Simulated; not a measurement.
```xyz
10

C    -2.0757   -0.8498   -1.2600
Sb   -0.7840    2.9314   -0.3019
Sn   -1.5365    1.0105   -2.2516
H    -1.2070   -1.2451   -0.7147
H    -2.8963   -0.6690   -0.5512
H    -2.4001   -1.5884   -2.0073
H    -0.2686    0.7117   -3.3844
H    -2.9062    1.6039   -3.1217
H     0.6856    2.0731   -0.0188
H    -0.0218    3.8956   -1.5111
```

Geometry: B3LYP-D3(BJ)/def2-SVP; core potentials replace the inner electrons of Sb and Sn.

The calculation used an electronic-structure code, isolated molecule in a Gaussian basis; Kohn-Sham density functional theory, functional PBE0.

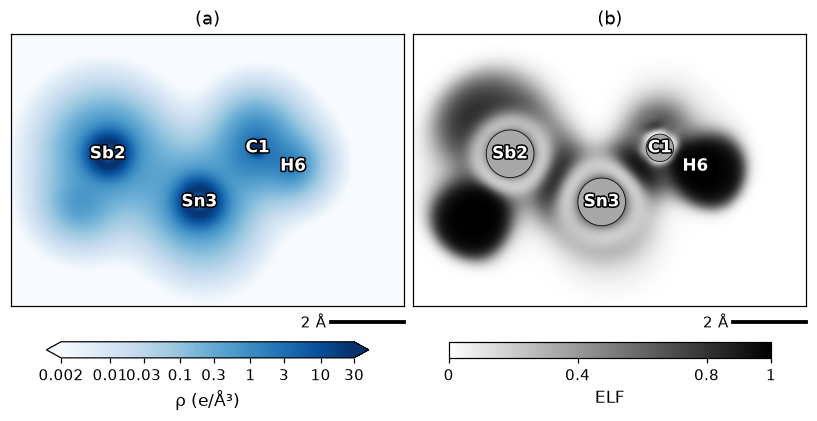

CH₇SbSn (SMILES [CH3][SnH2][SbH2]). (a) electron density; (b) electron localisation function on the plane of atoms Sn3, C1 and H6. Grey discs cover the atomic cores in the ELF map.

### Read the bonding off the picture.

- The section cuts through C, Sb, Sn and H sites.
- C–Sn (2.18 Å): ρ at the midpoint is about 0.68 e/Å³; the ELF peaks at about 0.90 in the valence shell of C, 0.7 Å from its nucleus, and drops to about 0.20 between the two atoms.
- Sn–Sb (2.84 Å): the density is about 0.4 e/Å³ at the midpoint; the ELF peaks at about 0.80 between the atoms, as expected for localised, covalent bonding.
- C–H (1.10 Å): ρ at the midpoint is about 1.9 e/Å³; the ELF climbs to about 1 towards the hydrogen, as it does in any bond to H: an ordinary covalent bond to hydrogen.
- The ELF also peaks beside Sb2, away from the bonds: lone-pair regions.

Timing: the run behind this (10 atoms in its input) took 7.2 s of wall time on 2 threads of Intel Xeon at 2.7 GHz. Launch command: `dft run input.yaml --threads 2 --pin off --max-ram 4350MiB --events-out events.jsonl --progress --plain --runs-dir runs`. The host was shared, so the time is rough. The program was a development build.
